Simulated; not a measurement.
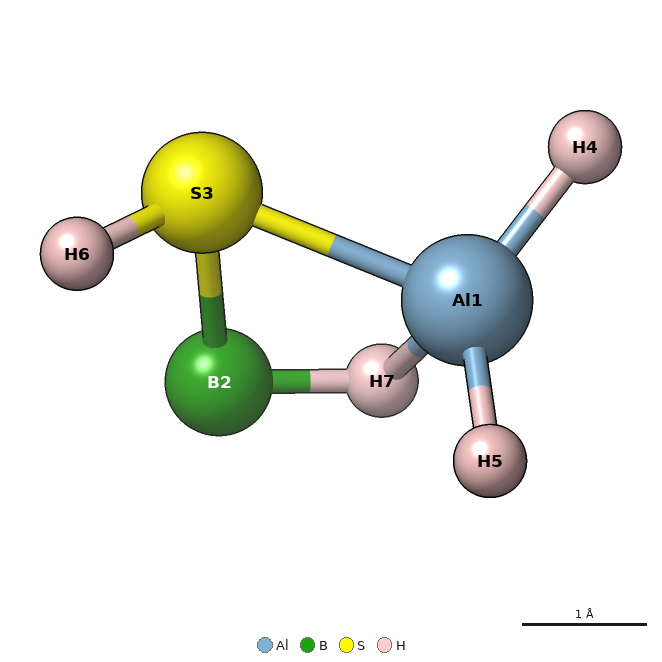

Orthographic view with a scale bar. The geometry was computed by an optimisation with PBE0-D4/def2-TZVP. No frequency run is at hand to confirm it as a minimum.

Give an XYZ file in the frame of the picture: x to the right, y up, z towards the viewer, origin at the mean of the atomic positions.

```xyz
7
AlBH4S
Al   0.98   0.02   0.27
B   -1.03  -0.64  -1.09
S   -1.16   0.89   0.11
H    1.93   1.25   0.04
H    1.16  -1.28   1.14
H   -2.17   0.39   0.85
H    0.29  -0.63  -1.31
```

Timing: the PBE0-D4/def2-TZVP run behind this (7 atoms in its input) needed 19 s (wall time) on 2 threads of Arm Neoverse V1. The host was shared, and the program was a development build.
